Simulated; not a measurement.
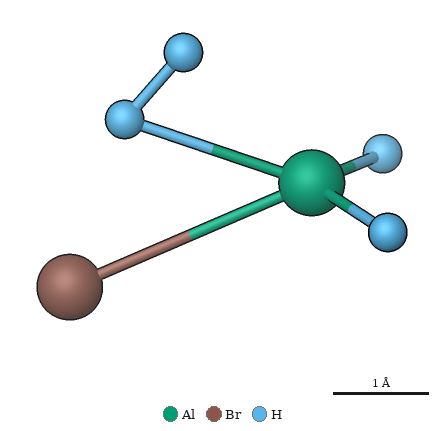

AlH4Br, before the constrained relaxation. A ball-and-stick model, seen from a free direction.

The reaction that was planned forms Al1–H6, Br2–H5 and breaks Al1–Br2, H5–H6 (atoms numbered from 1 in input order).

Theory: RKS PBE0-D4/def2-SVP.

Input file:
```yaml
crystal:
  periodic: [false, false, false]
  atoms:
    - {symbol: Al, position_ang: [-0.174500, -0.493900, 0.511300]}
    - {symbol: Br, position_ang: [1.944500, 0.836400, -0.768600]}
    - {symbol: H, position_ang: [-0.418200, -1.965500, 0.147500]}
    - {symbol: H, position_ang: [-0.341400, -0.056300, 1.973500]}
    - {symbol: H, position_ang: [-0.033300, 0.939500, -1.014400]}
    - {symbol: H, position_ang: [-0.977200, 0.739900, -0.849400]}
basis:
  gaussian: {orbitals: def2-SVP}
hamiltonian: {xc: pbe0, dispersion: d4}
relax: {f_tol: 0.08, max_steps: 120, escape_saddle: false, constraints: [{distance: [0, 5]}, {distance: [1, 4]}, {distance: [0, 1]}, {distance: [4, 5]}]}
```

> What does the optimiser find from here?

The atom that moves furthest after the best rigid fit is H4 (0.21 Å). Largest moves by element: H 0.21 Å, Al 0.07 Å, Br 0.05 Å. Among the contacts that change: Al1–H5 2.098 → 1.967 Å, Al1–H3 1.535 → 1.574 Å. Bond angles that change, for instance: H3–Al1–H4 118.8° → 134.4°, Br2–Al1–H3 117.7° → 111.3°. The optimiser took 3 steps. The run took of the order of 9 core-seconds on a shared host.

The structure at the end:

```xyz
6

Al   -0.1291   -0.5243    0.5482
Br    1.9537    0.7974   -0.7984
H    -0.3838   -1.9552   -0.0548
H    -0.3952    0.1435    1.9478
H    -0.0403    0.8322   -0.8736
H    -1.0053    0.7064   -0.7693
```

After the run, drawn alike:

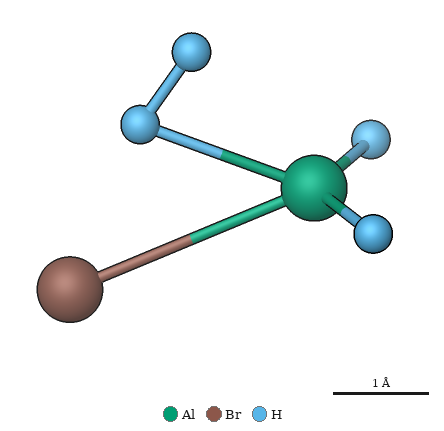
